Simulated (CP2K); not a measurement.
**PM6 run of C3H4F2Si (SMILES C#C[SiH](F)CF)**

Aim: the energy difference between two shapes of C3H4F2Si at PM6, from 2 runs. 

The results are computed with CP2K 2026.2.

1 further run of the same task is left out (it didn't finish).

## 1. The system as given

C3H4F2Si: 10 atoms, total charge 0, spin state singlet. As SMILES, `C#C[SiH](F)CF`. The coordinates come from a GFN2-xTB relaxation. This is one conformer, not always the lowest.

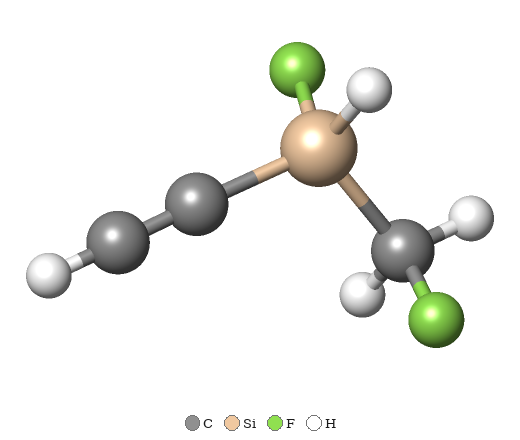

The structure, seen from a chosen angle (carbon grey, silicon light orange, fluorine green, hydrogen white).

## 2. A single-point energy at PM6

molecule.xyz reads:

```xyz
10

C      1.533440     0.028570     2.154220
C      0.734240    -0.277330     1.309270
Si    -0.505950    -0.703740     0.012890
F      0.003710    -2.028200    -0.759820
C     -0.511320     0.644310    -1.347990
F     -1.042280     1.830390    -0.880330
H      2.238650     0.287940     2.890880
H     -1.823950    -1.015520     0.537450
H     -1.121850     0.354440    -2.208900
H      0.495310     0.879160    -1.707650
```

calc.inp reads:

```
&GLOBAL
    PROJECT_NAME calc
    RUN_TYPE ENERGY
    PRINT_LEVEL MEDIUM
&END

&FORCE_EVAL
    METHOD Quickstep
    &DFT
        &QS
            METHOD PM6
            EPS_DEFAULT 1.0E-10
            &SE
                &COULOMB
                    CUTOFF [angstrom] 50
                    RC_RANGE [angstrom] 0
                &END
                &EXCHANGE
                    CUTOFF [angstrom] 50
                    RC_RANGE [angstrom] 0
                &END
            &END
        &END
        &POISSON
            PERIODIC NONE
            POISSON_SOLVER ANALYTIC
        &END
        &SCF
            SCF_GUESS ATOMIC
            EPS_SCF 1.0E-07
            MAX_SCF 40
            &OT
                MINIMIZER CG
                PRECONDITIONER FULL_SINGLE_INVERSE
            &END
            &OUTER_SCF
                EPS_SCF 1.0E-07
                MAX_SCF 8
            &END
        &END
        &PRINT
            &MOMENTS
                PERIODIC F
                REFERENCE COM
                MAX_MOMENT 1
            &END
            &MO_CUBES
                NLUMO 5
                NHOMO -1
                WRITE_CUBE F
            &END
            &HIRSHFELD OFF
            &END
        &END
    &END
    &SUBSYS
        &CELL
            ABC 14.1 13.9 15.1
            PERIODIC NONE
        &END
        &TOPOLOGY
            COORD_FILE_NAME molecule.xyz
            COORD_FILE_FORMAT XYZ
            &CENTER_COORDINATES
            &END
        &END
    &END
&END
```

Launch:

```console
OMP_NUM_THREADS=1 cp2k.psmp -i calc.inp -o calc.out
```

Standard output:

```text
CP2K| version string:                                       CP2K version 2026.2
[...]
 GLOBAL| Method name                                                        CP2K
[...]
 GLOBAL| Run type                                                         ENERGY
[...]
                             - Atoms:                                         10
[...]
                             - Spherical basis functions:                     33
[...]
 Number of electrons:                                                         34
[...]
     1 OT CG       0.80E-01    0.0     0.30311922       -45.4981916059 -4.55E+01
[...]
    16 OT CG       0.25E+00    0.0     0.00000009       -52.8384061611 -2.62E-12
  *** SCF run converged in    16 steps ***
  Core-core repulsion energy [eV]:                           2407.28315262811566
  Core Hamiltonian energy [eV]:                             -2378.84426421123999
  Two-electron integral energy [eV]:                        -2932.49008166821432
  Electronic energy [eV]:                                   -3845.08930504534692
  Total energy [eV]:                                        -1437.80615241723126
  Atomic reference energy [eV]:                              1432.94343719377616
  Heat of formation [kcal/mol]:                              -112.13688588797604
[...]
 SE_DIPOLE| Moment [Debye]         -0.25897481      -0.05140099      -0.56463618
 SE_DIPOLE| Derivative [a.u.]       0.00000000       0.00000000       0.00000000
 *** WARNING in qs_scf_post_se.F:140 :: Printing of MO cube files not ***
 *** implemented for Semi-Empirical method.                           ***
 ENERGY| Total FORCE_EVAL ( QS ) energy [hartree]            -52.838406161059943
[...]
```

Run time: 2.5 s. Hardware: 1 thread of Intel Xeon Platinum 8259CL at 2.50GHz (Skylake/Cascade Lake), shared host; peak memory 0.19 GiB.

## 3. The distorted shape, same level

molecule.xyz reads:

```xyz
10

C      1.452671    -0.083818     2.244531
C      0.601472    -0.254509     1.281539
Si    -0.482741    -0.729790    -0.063745
F     -0.039210    -2.162578    -0.777906
C     -0.482072     0.735639    -1.260470
F     -1.190074     1.993170    -0.764465
H      2.196002     0.255695     2.782041
H     -1.976982    -0.952001     0.535836
H     -1.075424     0.388359    -2.234059
H      0.390175     0.900334    -1.757243
```

run.inp reads:

```
&GLOBAL
  PROJECT_NAME run
  RUN_TYPE ENERGY
  PRINT_LEVEL MEDIUM
&END GLOBAL
&FORCE_EVAL
  METHOD QS
  &DFT
    &QS
      METHOD PM6
      EPS_DEFAULT 1.0E-10
      &SE
        &COULOMB
          CUTOFF [angstrom] 50
          RC_RANGE [angstrom] 0
        &END COULOMB
        &EXCHANGE
          CUTOFF [angstrom] 50
          RC_RANGE [angstrom] 0
        &END EXCHANGE
      &END SE
    &END QS
    &POISSON
      PERIODIC NONE
      POISSON_SOLVER ANALYTIC
    &END POISSON
    &SCF
      SCF_GUESS ATOMIC
      EPS_SCF 1.0E-07
      MAX_SCF 40
      &OT
        MINIMIZER CG
        PRECONDITIONER FULL_SINGLE_INVERSE
      &END OT
      &OUTER_SCF
        EPS_SCF 1.0E-07
        MAX_SCF 8
      &END OUTER_SCF
    &END SCF
    &PRINT
      &MOMENTS
        PERIODIC F
        REFERENCE COM
        MAX_MOMENT 1
      &END MOMENTS
      &MO_CUBES
        NLUMO 5
        NHOMO -1
        WRITE_CUBE F
      &END MO_CUBES
      &HIRSHFELD OFF
      &END HIRSHFELD
    &END PRINT
  &END DFT
  &SUBSYS
    &CELL
      ABC 14.2 14.2 15
      PERIODIC NONE
    &END CELL
    &TOPOLOGY
      COORD_FILE_NAME molecule.xyz
      COORD_FILE_FORMAT XYZ
      &CENTER_COORDINATES
      &END CENTER_COORDINATES
    &END TOPOLOGY
  &END SUBSYS
&END FORCE_EVAL
```

Launch:

```console
OMP_NUM_THREADS=1 cp2k.psmp run.inp > run.out
```

Standard output:

```text
CP2K| version string:                                       CP2K version 2026.2
[...]
 GLOBAL| Method name                                                        CP2K
[...]
 GLOBAL| Run type                                                         ENERGY
[...]
                             - Atoms:                                         10
[...]
                             - Spherical basis functions:                     33
[...]
 Number of electrons:                                                         34
[...]
     1 OT CG       0.80E-01    0.0     0.30258376       -45.7202525423 -4.57E+01
[...]
    17 OT CG       0.28E+00    0.0     0.00000008       -52.7802611227 -1.35E-12
  *** SCF run converged in    17 steps ***
  Core-core repulsion energy [eV]:                           2343.59487731107265
  Core Hamiltonian energy [eV]:                             -2373.89090027115617
  Two-electron integral energy [eV]:                        -2811.85584499538163
  Electronic energy [eV]:                                   -3779.81882276884699
  Total energy [eV]:                                        -1436.22394545777433
  Atomic reference energy [eV]:                              1432.94343719377616
  Heat of formation [kcal/mol]:                               -75.65032372863328
[...]
 SE_DIPOLE| Moment [Debye]         -0.73600722       0.04162990       0.24473685
 SE_DIPOLE| Derivative [a.u.]       0.00000000       0.00000000       0.00000000
 *** WARNING in qs_scf_post_se.F:140 :: Printing of MO cube files not ***
 *** implemented for Semi-Empirical method.                           ***
 ENERGY| Total FORCE_EVAL ( QS ) energy [hartree]            -52.780261122652583
[...]
```

Wall time 3 s (1 thread of Intel Xeon Platinum 8259CL at 2.50GHz (Skylake/Cascade Lake), shared host); peak memory 0.19 GiB.

## 4. Outcome

Level: PM6.

```
                              quantity            value
             first shape: total energy     -52.83841 Eh
            first shape: dipole moment           0.62 D
        first shape: heat of formation  -112.1 kcal/mol
         distorted shape: total energy     -52.78026 Eh
        distorted shape: dipole moment           0.78 D
    distorted shape: heat of formation   -75.7 kcal/mol
energy change with the atoms displaced         1.582 eV
```

With the atoms displaced the energy rises by 1.58 eV (153 kJ/mol). The first shape isn't relaxed at this level, so the change isn't measured from a minimum.
